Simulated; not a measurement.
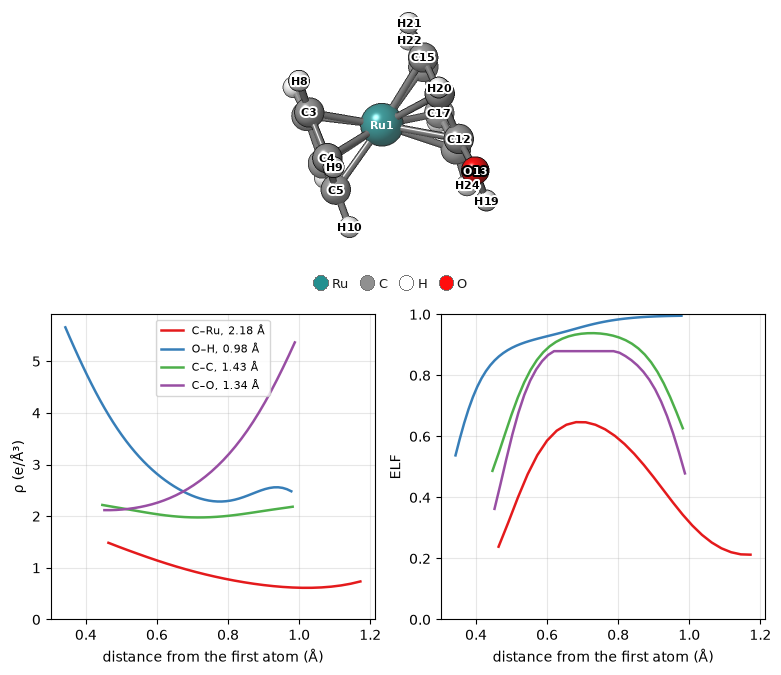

The picture shows: C$_{11}$H$_{11}$ORu (charge +1). Electron density and electron localisation function along straight lines between neighbouring atoms. The curves leave out the atomic cores. The structure is drawn too.

Geometry: PBE-D4/def2-SVP; core potentials replace the inner electrons of Ru.

Computed with RKS PBE0-D4/def2-TZVP.

```xyz
24

Ru    0.0920    0.1282    0.1655
C     0.6736    1.1919    1.9784
C     1.2798   -0.1155    1.9809
C     0.2232   -1.0956    1.9847
C    -1.0317   -0.3962    1.9802
C    -0.7567    1.0182    1.9745
H     1.2076    2.1505    1.9891
H     2.3563   -0.3283    1.9923
H     0.3543   -2.1852    1.9878
H    -2.0271   -0.8583    1.9847
H    -1.5045    1.8213    1.9822
C    -0.5545   -1.1708   -1.6185
O    -1.1028   -2.3916   -1.6750
C     0.8727   -1.0970   -1.5184
C     1.5308    0.1702   -1.5019
C     0.7684    1.3788   -1.5228
C    -0.6584    1.3121   -1.5330
C    -1.3166    0.0421   -1.5506
H    -2.0783   -2.3334   -1.7132
H     1.4438   -2.0351   -1.4676
H     2.6270    0.2114   -1.4274
H     1.2744    2.3527   -1.4616
H    -1.2566    2.2334   -1.4863
H    -2.4166   -0.0038   -1.5240
```

What can be read from the curves?

C–Ru (2.18 Å): the density is about 0.64 e/Å³ at the midpoint; the ELF peaks at about 0.65 in the valence shell of C, 0.7 Å from its nucleus, and is about 0.25 at the midpoint.
O–H (0.98 Å): ρ is about 3.7 e/Å³ halfway; the ELF climbs to about 1 towards the hydrogen, as it does in any bond to H: an ordinary covalent bond to hydrogen.
C–C (1.43 Å): the density is about 2 e/Å³ at the midpoint; the ELF peaks at about 0.95 between the atoms; a covalent bond.
C–O (1.34 Å): ρ at the midpoint is about 2.5 e/Å³, with its minimum of 2.1 e/Å³ about 0.5 Å from C; the ELF peaks at about 0.90 between the atoms (a shared but strongly polarised pair).

The PBE0-D4/def2-TZVP single point behind this (24 atoms in its input) took 21 s of wall time on 4 threads of Intel Xeon Platinum 8488C. The command was `dft run in.yaml --threads 4 --pin off --events-out ev --progress --plain --max-ram 9574MiB`. The host was shared with other jobs. The program was a development build.
